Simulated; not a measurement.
# C₂H₆Cl₂S₂Si (SMILES CS[Si](Cl)(Cl)SC): what the fields show

```xyz
13

C    -1.9164    1.6252    0.6854
S    -0.1835    1.1504    0.9499
Si    0.3124    0.3374   -0.9259
Cl    0.4314    1.7651   -2.3833
Cl   -1.1532   -0.9840   -1.5051
S     2.1991   -0.5753   -0.8121
C     1.8160   -1.9283    0.3417
H    -1.9967    2.3649   -0.1099
H    -2.2560    2.0676    1.6212
H    -2.5247    0.7528    0.4540
H     1.4714   -1.5414    1.2989
H     2.7492   -2.4715    0.4862
H     1.0715   -2.5977   -0.0862
```

Geometry: PBE0-D4/def2-TZVP.

Theory: RKS PBE0-D4/def2-TZVPP.

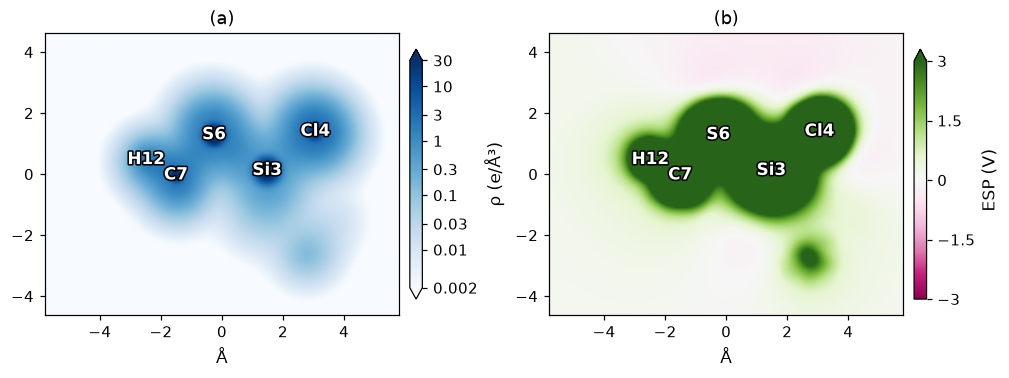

Figure 1. (a) total electron density; (b) electrostatic potential on the plane of atoms S6, C7 and H12.

Q: What do the fields say about this system?

A:
- Atoms in the plane: Si, Cl, S, C and H.
- C–S (1.82 Å): ρ is about 1.2 e/Å³ halfway.
- Si–Cl (2.04 Å): ρ at the midpoint is about 0.93 e/Å³.
- Si–S (2.10 Å): ρ is about 0.91 e/Å³ halfway.
- C–H (1.09 Å): the density is about 2 e/Å³ at the midpoint.
- In this plane, outside the dense part of the molecule, the potential is most negative (−0.4 V) near Cl4.

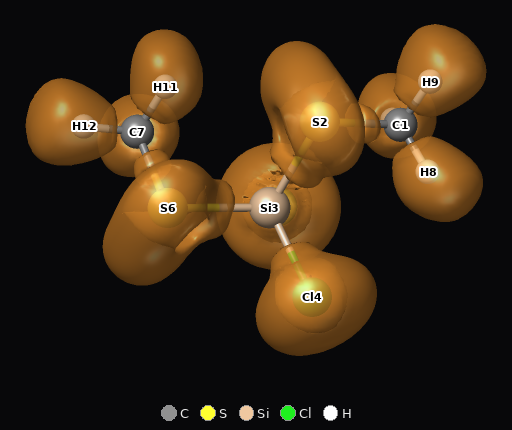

Figure 2. Isosurface of the electron localisation function at 0.8 (orange), seen across its widest extent. Core shells and regions of very low density are left out.

Q: Describe the localisation domains.

A: The ELF exceeds this value in two regions between bonded C–S atoms (shared pairs), six regions around hydrogen nuclei, two regions on Cl in which the atom's valence shell and bonds are merged and two regions on S in which the atom's valence shell and bonds are merged.


C–S (1.82 Å): the ELF peaks at about 0.90 between the atoms: a shared electron pair. Si–Cl (2.04 Å): the ELF peaks at about 0.85 between the atoms, as expected for a shared but strongly polarised pair.

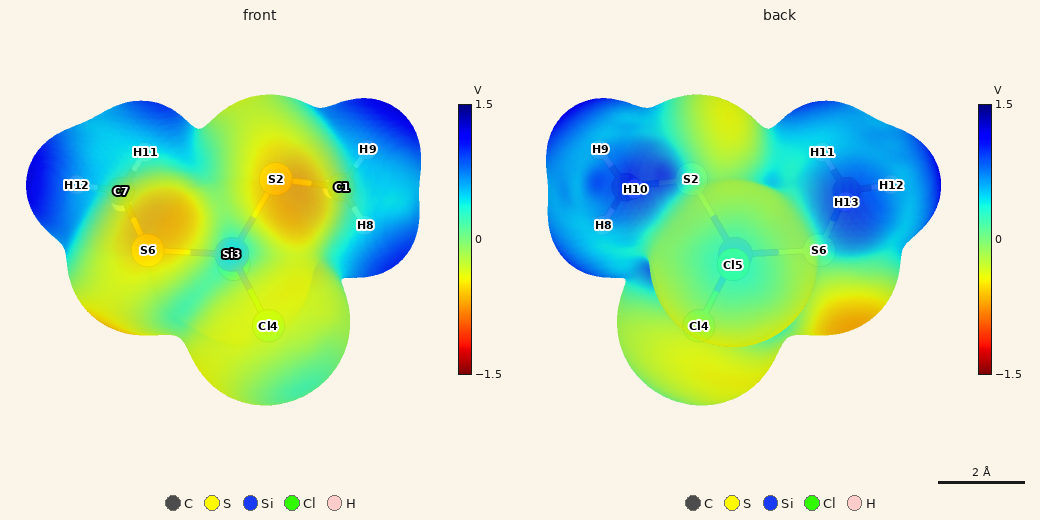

Figure 3. The molecular electrostatic potential painted on the density surface at 0.002 e/bohr³, seen from the front and from behind; red is negative and blue positive.

Q: Describe the electrostatic potential map.

A: The most negative region (about −0.7 V, or −16 kcal/mol for a unit charge) lies over S2 and S6, the most positive (about +1.2 V, or +28 kcal/mol for a unit charge) over H9 and H12. Cl4 shows a σ-hole: about +0.2 V at the tip opposite its bond, against about −0.3 V, or −7 kcal/mol for a unit charge on its flanks.

The PBE0-D4/def2-TZVPP single point behind this (13 atoms in its input) took 9 s of wall time on one NVIDIA H100 GPU, with 2 threads of AMD EPYC 7R13. The command was `dft run in.yaml --threads 2 --pin off --events-out ev --progress --plain --max-ram 32768MiB --backend cuda --devices 0, --max-vram 18GiB`. The host and GPU were shared, and the program was a development build.
